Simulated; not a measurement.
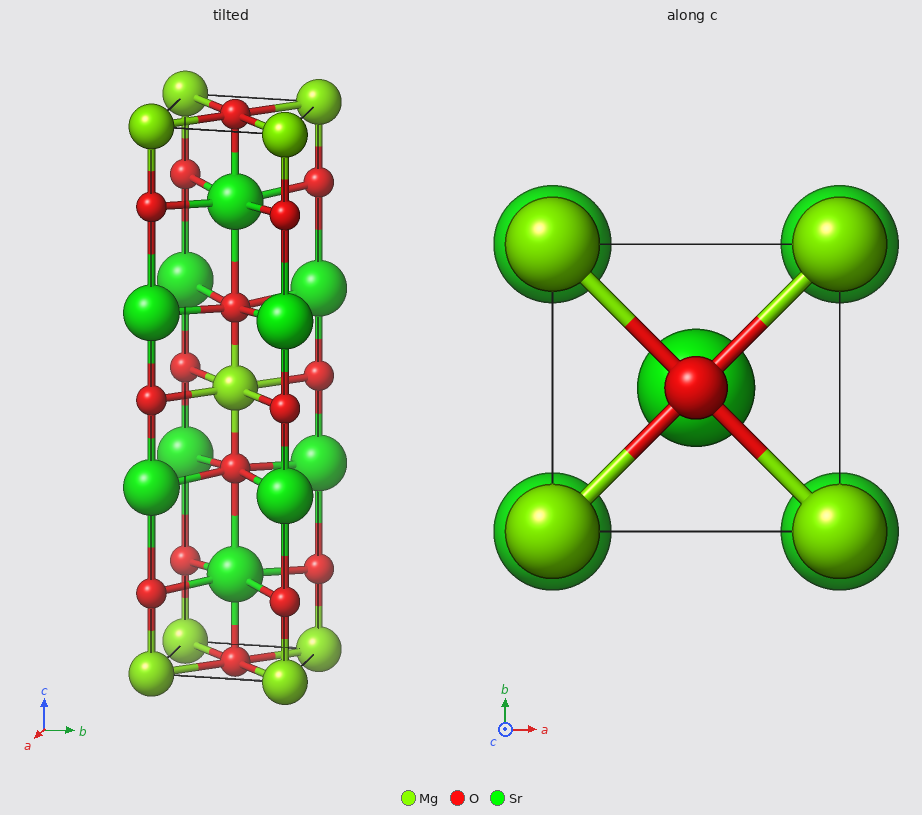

This ball-and-stick model is shown slightly off an axis and along the c axis. The lines enclose the conventional unit cell; boundary atoms appear with their images.

Sr$_{2}$MgO$_{3}$, space group I4/mmm (No. 139), a = 3.527 Å, b = 3.527 Å, c = 14.462 Å, α = 90.00°, β = 90.00°, γ = 90.00°. The model was built from a structure type filled with these elements by a generator (whether the compound takes this form wasn't checked). Earlier steps of the study, as a rule a relaxation of our own, may have changed the cell and positions, so they can lie some per cent off the listed ones. It was run through an electronic-structure code as a DFT input.

This one geometry was computed with an electronic-structure code (DFT, plane waves, PAW) at five levels of theory: PBE, HSE06, PBE with spin-orbit coupling, PBE0 and r2SCAN. It was relaxed beforehand with r2SCAN.

Which level gives the highest pressure at this volume, and what does that say about its equilibrium volume?

Highest: PBE (2.3 GPa) and PBE with spin-orbit coupling (2.3 GPa), which points to the largest equilibrium volume. Lowest, with the smallest volume: HSE06 (-0.5 GPa) and PBE0 (-0.5 GPa). Levels within 0.5 GPa of each other can't be told apart.

How does the band gap change with the level of theory?

PBE with spin-orbit coupling: a gap of 3.14 eV, direct; PBE: a gap of 3.16 eV, direct; r2SCAN: a gap of 3.84 eV, direct; HSE06: a gap of 4.66 eV, direct; PBE0: a gap of 5.37 eV, direct.

Collect the results in a table.

| level | cutoff (eV) | k-mesh of the run's cell | gap (eV) | pressure (GPa) |
| --- | --- | --- | --- | --- |
| PBE | 420 | 10×10×10 | 3.16 | 2.3 |
| HSE06 | 420 | 6×6×6 | 4.66 | -0.5 |
| PBE with spin-orbit coupling | 420 | 10×10×10 | 3.14 | 2.3 |
| PBE0 | 420 | 6×6×6 | 5.37 | -0.5 |
| r2SCAN | 500 | 10×10×10 | 3.84 | 0.0 |

Gaps are taken on the k-mesh, the band path or extra points of each run.

Run times: 5 timed runs behind this (inputs of 6 atoms) took 7.7 to 55 s of wall time each (median 19 s), on 2 threads of AMD EPYC 7R13 (Zen 3), plus one NVIDIA H100 GPU for 3 of the runs. Among them: PBE band structure, 7.7 s on 2 threads; r2SCAN single point, 14 s on 2 threads; PBE0 single point, 48 s on one NVIDIA H100 GPU, with 2 threads; HSE06 single point, 55 s on one NVIDIA H100 GPU, with 2 threads. Each time covers all that its run computed. The hosts were shared, and the program was a development build.
